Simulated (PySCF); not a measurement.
C6H12N (doublet)

| atom | x (Å) | y (Å) | z (Å) |
| --- | --- | --- | --- |
| C | 2.6715 | -0.5888 | -0.2194 |
| C | 1.3768 | -0.7454 | 0.4590 |
| N | 0.3210 | -0.0492 | -0.2224 |
| C | 0.3236 | 1.4128 | -0.2237 |
| C | -1.1910 | 1.3993 | 0.0051 |
| C | -1.0340 | -0.0942 | 0.3348 |
| C | -1.9575 | -1.0725 | -0.3665 |
| H | 2.7075 | -0.2310 | -1.2273 |
| H | 3.5778 | -0.8703 | 0.2777 |
| H | 1.0813 | -1.8099 | 0.4978 |
| H | 1.4708 | -0.4243 | 1.5222 |
| H | 0.8837 | 1.8508 | 0.6129 |
| H | 0.6817 | 1.8452 | -1.1594 |
| H | -1.5638 | 2.0349 | 0.8038 |
| H | -1.7659 | 1.5718 | -0.9008 |
| H | -1.0431 | -0.2784 | 1.4211 |
| H | -2.9781 | -0.9433 | -0.0142 |
| H | -1.6460 | -2.0955 | -0.1690 |
| H | -1.9260 | -0.9028 | -1.4392 |

Geometry: GFN2-xTB.

Theory: UKS B3LYP, pcH-1 on C H N, non-relativistic, mean-field spin-orbit, GIAO (PySCF).

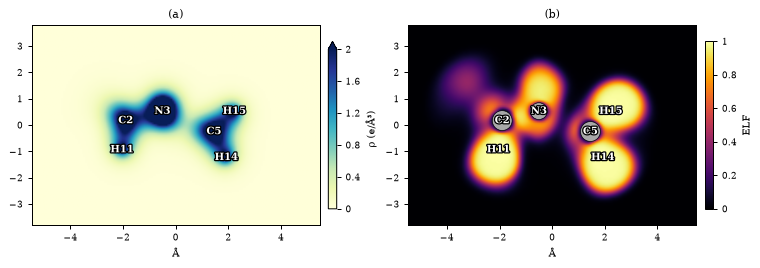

Figure 1. (a) electron density; (b) electron localisation function on the plane of atoms H14, C5 and H15. Grey discs cover the atomic cores in the ELF map.

Read the bonding off the picture.

Atoms in the plane: C, N and H. C–N (1.44 Å): ρ is about 2 e/Å³ halfway; the ELF peaks at about 0.95 between the atoms: a covalent bond. C–H (1.09 Å): ρ at the midpoint is about 2 e/Å³; the ELF climbs to about 1 towards the hydrogen, as it does in any bond to H (an ordinary covalent bond to hydrogen). The ELF also peaks beside N3, away from the bonds: non-bonding electrons, paired or unpaired.

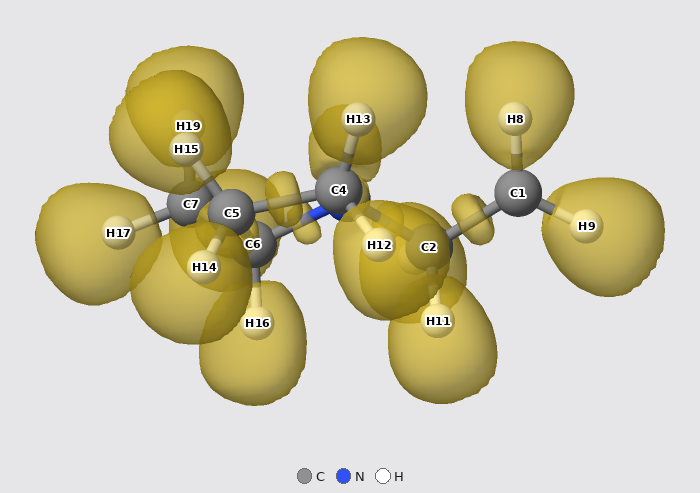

Figure 2. Isosurface of the electron localisation function at 0.85 (yellow), seen from one side. Core shells and regions of very low density are left out.

Where are the electrons localised?

The ELF exceeds this value in four regions between bonded C–C atoms (shared pairs), three regions between bonded C–N atoms (shared pairs), twelve regions around hydrogen nuclei and one lobe on N, pointing away from the bonds (non-bonding electrons).


 C–C (1.47 Å): the ELF peaks at about 0.95 between the atoms, as expected for a shared electron pair.

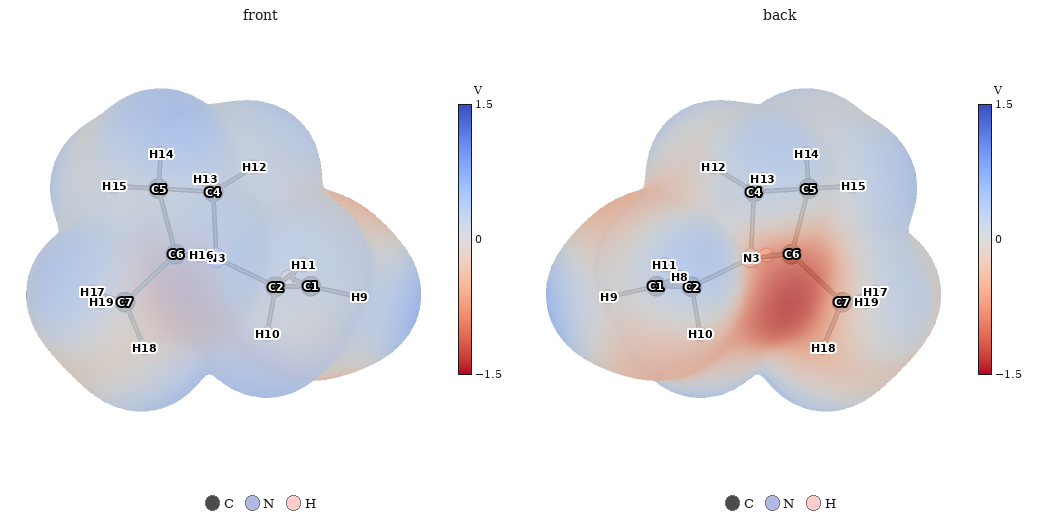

Figure 3. The molecular electrostatic potential painted on the density surface at 0.001 e/bohr³, seen from the front and from behind; red is negative and blue positive.

Which sites attract a positive test charge, and which a negative one?

A positive charge is drawn to the negative regions and a negative charge to the positive ones. The most negative region (about −1.3 V) lies over N3, the most positive (about +0.5 V) over H9 and H14. N3 is a likely acceptor of a hydrogen bond.

The PySCF run behind this (19 atoms in its input) took 85 s of wall time on one thread of Arm Neoverse V1, with a peak memory of 0.97 GiB. The host was shared with other jobs, which can slow a run.
